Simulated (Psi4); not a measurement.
# One shape, several levels: triplet C4H2

Aim: a comparison of 3 runs (U-r2SCAN/aug-cc-pVDZ, UPBE/aug-cc-pVDZ, USVWN5/aug-cc-pVDZ) of triplet C4H2. 

The calculation is run with Psi4 1.11.

### 1 Starting point

C4H2: 6 atoms, total charge 0, spin state triplet. As SMILES of the parent species, `C#CC#C`. The coordinates come from a PBE0-D4/def2-TZVP relaxation. That shape belongs to the parent species and isn't relaxed for this state.

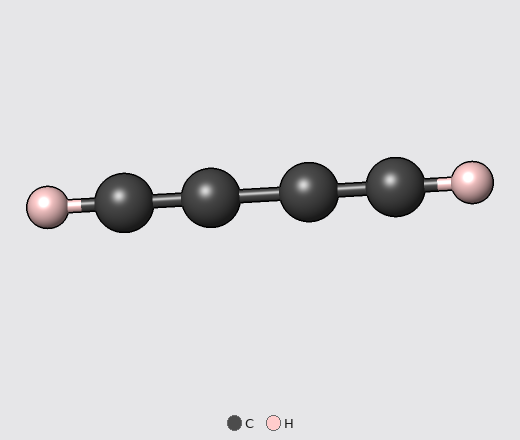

The structure, seen from a chosen angle (carbon dark grey, hydrogen pink).

### 2 Energy and forces at U-r2SCAN/aug-cc-pVDZ (run 1)

calc.py

```python
import psi4

psi4.set_memory('1600 MB')
psi4.set_num_threads(1)
psi4.set_output_file('output.dat', False)

mol = psi4.geometry("""
0 3
C      1.419140    -1.102190     0.574700
C      0.512970    -0.398530     0.207720
C     -0.513080     0.398350    -0.207780
C     -1.419150     1.102170    -0.574710
H      2.219890    -1.723930     0.898960
H     -2.219770     1.724120    -0.898890
symmetry c1
no_reorient
no_com
""")

psi4.set_options({
    'basis': 'aug-cc-pVDZ',
    'reference': 'uks',
    'puream': True,
    'e_convergence': 1e-09,
    'd_convergence': 1e-08,
    'scf_type': 'pk',
    'dft_radial_points': 99,
    'dft_spherical_points': 590,
    'maxiter': 100,
})

energy_value, wavefunction = psi4.gradient('r2scan', molecule=mol, return_wfn=True)
psi4.oeprop(wavefunction, 'WIBERG_LOWDIN_INDICES', 'QUADRUPOLE', 'MAYER_INDICES', title='R2SCAN')
print('gradient / Eh bohr^-1')
print(energy_value.np.round(6))
print(f'energy = {wavefunction.energy():.10f} Eh')
```

Launch:

```
$ python calc.py
```

output.dat:

```text
[...]
  Running in c1 symmetry.
[...]
  Nuclear repulsion =   77.394978153830465
[...]
  Multiplicity = 3
[...]
  Nalpha       = 14
  Nbeta        = 12
[...]
    Number of basis functions: 110
[...]
   @UKS iter   1:  -152.93466883468989   -3.57608e-01   6.08985e-03 DIIS/ADIIS
[...]
   @UKS iter  14:  -153.25469684358922   -7.81597e-12   4.01189e-09 DIIS
[...]
   @S^2 Observed:                2.009242340E+00
[...]
  @UKS Final Energy:  -153.25469684358922
   => Energetics <=
    Nuclear Repulsion Energy =             77.3949781538304649
    One-Electron Energy =                -357.5343061511106271
    Two-Electron Energy =                 149.1216874876541851
    DFT Exchange-Correlation Energy =     -22.2370563339632525
    Empirical Dispersion Energy =           0.0000000000000000
    VV10 Nonlocal Energy =                  0.0000000000000000
    Total Energy =                       -153.2546968435892154
[...]
  -Total Gradient:
     Atom            X                  Y                   Z
    ------   -----------------  -----------------  -----------------
       1       -0.112382381375     0.087268560226    -0.045510499744
       2        0.163301913170    -0.126815659158     0.066132249253
       3       -0.163288148416     0.126828262751    -0.066127904686
       4        0.112368482361    -0.087280776713     0.045508492307
       5       -0.002376452308     0.001846440841    -0.000963540749
       6        0.002376555612    -0.001846883646     0.000961177067
[...]
```

On the terminal:

```text
gradient / Eh bohr^-1
[[-0.112382  0.087269 -0.04551 ]
 [ 0.163302 -0.126816  0.066132]
 [-0.163288  0.126828 -0.066128]
 [ 0.112368 -0.087281  0.045508]
 [-0.002376  0.001846 -0.000964]
 [ 0.002377 -0.001847  0.000961]]
energy = -153.2546968436 Eh
```

It took 1.7 min on 1 thread of Intel Xeon Platinum 8488C (Sapphire Rapids), shared host; peak memory 0.55 GiB.

### 3 The energy at UPBE/aug-cc-pVDZ (run 2)

run.py

```python
import psi4

psi4.set_memory('1600 MB')
psi4.set_num_threads(1)
psi4.set_output_file('run.log', False)

mol = psi4.geometry("""
0 3
C      1.419140    -1.102190     0.574700
C      0.512970    -0.398530     0.207720
C     -0.513080     0.398350    -0.207780
C     -1.419150     1.102170    -0.574710
H      2.219890    -1.723930     0.898960
H     -2.219770     1.724120    -0.898890
units angstrom
symmetry c1
""")

psi4.set_options({
    'reference': 'uks',
    'puream': True,
    'e_convergence': 1e-09,
    'd_convergence': 1e-08,
    'scf_type': 'pk',
    'dft_radial_points': 99,
    'dft_spherical_points': 590,
    'maxiter': 100,
})

energy_value, wavefunction = psi4.energy("pbe/aug-cc-pVDZ", return_wfn=True)
psi4.oeprop(wavefunction, "MAYER_INDICES", "MULLIKEN_CHARGES", "QUADRUPOLE")
print('E =', round(energy_value, 9))
```

Launch:

```
$ python run.py
```

run.log:

```text
[...]
  Running in c1 symmetry.
[...]
  Nuclear repulsion =   77.394978153830465
[...]
  Multiplicity = 3
[...]
  Nalpha       = 14
  Nbeta        = 12
[...]
    Number of basis functions: 110
[...]
   @UKS iter   1:  -152.75635511765995   -2.29704e-01   6.72043e-03 ADIIS/DIIS
[...]
   @UKS iter  13:  -153.14758173849924   -2.68869e-11   7.10607e-09 DIIS
[...]
   @S^2 Observed:                2.004731742E+00
[...]
  @UKS Final Energy:  -153.14758173849924
   => Energetics <=
    Nuclear Repulsion Energy =             77.3949781538304649
    One-Electron Energy =                -357.5764244656422761
    Two-Electron Energy =                 149.1600770220117056
    DFT Exchange-Correlation Energy =     -22.1262124486991496
    Empirical Dispersion Energy =           0.0000000000000000
    VV10 Nonlocal Energy =                  0.0000000000000000
    Total Energy =                       -153.1475817384992411
[...]
 Multipole Moments:
 ------------------------------------------------------------------------------------
     Multipole            Electronic (a.u.)      Nuclear  (a.u.)        Total (a.u.)
 ------------------------------------------------------------------------------------
 L = 1.  Multiply by 2.5417464519 to convert [e a0] to [Debye]
 Dipole X            :         -0.0002087            0.0003054            0.0000967
 Dipole Y            :         -0.0000586            0.0000998            0.0000412
 Dipole Z            :          0.0000021           -0.0000018            0.0000003
 Magnitude           :                                                    0.0001050
 L = 2.  Multiply by 1.3450342976 to convert [e a0^2] to [Debye ang]
 Quadrupole XX       :        -18.3896380            0.0000018          -18.3896363
 Quadrupole XY       :         -0.1037274            0.0000007           -0.1037267
[...]
```

On the terminal:

```text
E = -153.147581738
```

It took 34 s on 1 thread of Intel Xeon Platinum 8488C (Sapphire Rapids), shared host; peak memory 0.55 GiB.

### 4 A single-point energy at USVWN5/aug-cc-pVDZ (run 3)

input.in

```
memory 1600 mb

molecule {
  0 3
  C      1.419140    -1.102190     0.574700
  C      0.512970    -0.398530     0.207720
  C     -0.513080     0.398350    -0.207780
  C     -1.419150     1.102170    -0.574710
  H      2.219890    -1.723930     0.898960
  H     -2.219770     1.724120    -0.898890
  units angstrom
  symmetry c1
}

set basis aug-cc-pVDZ
set reference uks
set puream true
set e_convergence 1e-09
set d_convergence 1e-08
set scf_type pk
set dft_radial_points 99
set dft_spherical_points 590
set maxiter 100

energy('scf', dft_functional={"name": "SVWN5", "x_functionals": {"LDA_X": {}}, "c_functionals": {"LDA_C_VWN": {}}})
```

Launch:

```
$ psi4 -i input.in -o input.out -n 1
```

input.out:

```text
[...]
  Running in c1 symmetry.
[...]
  Nuclear repulsion =   77.394978153830465
[...]
  Multiplicity = 3
[...]
  Nalpha       = 14
  Nbeta        = 12
[...]
    Number of basis functions: 110
[...]
   @UKS iter   1:  -151.49072156045415   -1.71137e-01   6.97828e-03 DIIS/ADIIS
[...]
   @UKS iter  13:  -151.90637623927142   -1.25056e-11   6.89130e-09 DIIS
[...]
   @S^2 Observed:                2.002976777E+00
[...]
  @UKS Final Energy:  -151.90637623927142
   => Energetics <=
    Nuclear Repulsion Energy =             77.3949781538304649
    One-Electron Energy =                -357.5079939012225623
    Two-Electron Energy =                 149.0613165193140048
    DFT Exchange-Correlation Energy =     -20.8546770111933739
    Empirical Dispersion Energy =           0.0000000000000000
    VV10 Nonlocal Energy =                  0.0000000000000000
    Total Energy =                       -151.9063762392714239
[...]
 Multipole Moments:
 ------------------------------------------------------------------------------------
     Multipole            Electronic (a.u.)      Nuclear  (a.u.)        Total (a.u.)
 ------------------------------------------------------------------------------------
 L = 1.  Multiply by 2.5417464519 to convert [e a0] to [Debye]
 Dipole X            :         -0.0002071            0.0003054            0.0000983
 Dipole Y            :         -0.0000577            0.0000998            0.0000420
 Dipole Z            :          0.0000027           -0.0000018            0.0000009
 Magnitude           :                                                    0.0001069
[...]
```

Wall time 26 s (1 thread of Intel Xeon Platinum 8488C (Sapphire Rapids), shared host); peak memory 0.54 GiB.

### 5 Overview of the runs

| run | level | task | energy (Eh) | dipole moment (D) | HOMO energy (eV) | ⟨S²⟩ | wall time |
| --- | --- | --- | --- | --- | --- | --- | --- |
| 1 | U-r2SCAN/aug-cc-pVDZ | gradient | -153.254697 | 0.00 | -2.86 | 2.009 | 1.7 min |
| 2 | UPBE/aug-cc-pVDZ | energy | -153.147582 | 0.00 | -2.67 | 2.005 | 34 s |
| 3 | USVWN5/aug-cc-pVDZ | energy | -151.906376 | 0.00 | -2.72 | 2.003 | 26 s |

### 6 What came out

```
                                 quantity          value
                      run 3: total energy  -151.90638 Eh
                     run 3: dipole moment         0.00 D
run 3: HOMO energy (highest over α and β)       -2.72 eV
                              run 3: ⟨S²⟩          2.003
```

**Reading.** Totals of different functionals can't be ranked against each other. All runs together took 2.7 min, the longest 1.7 min.
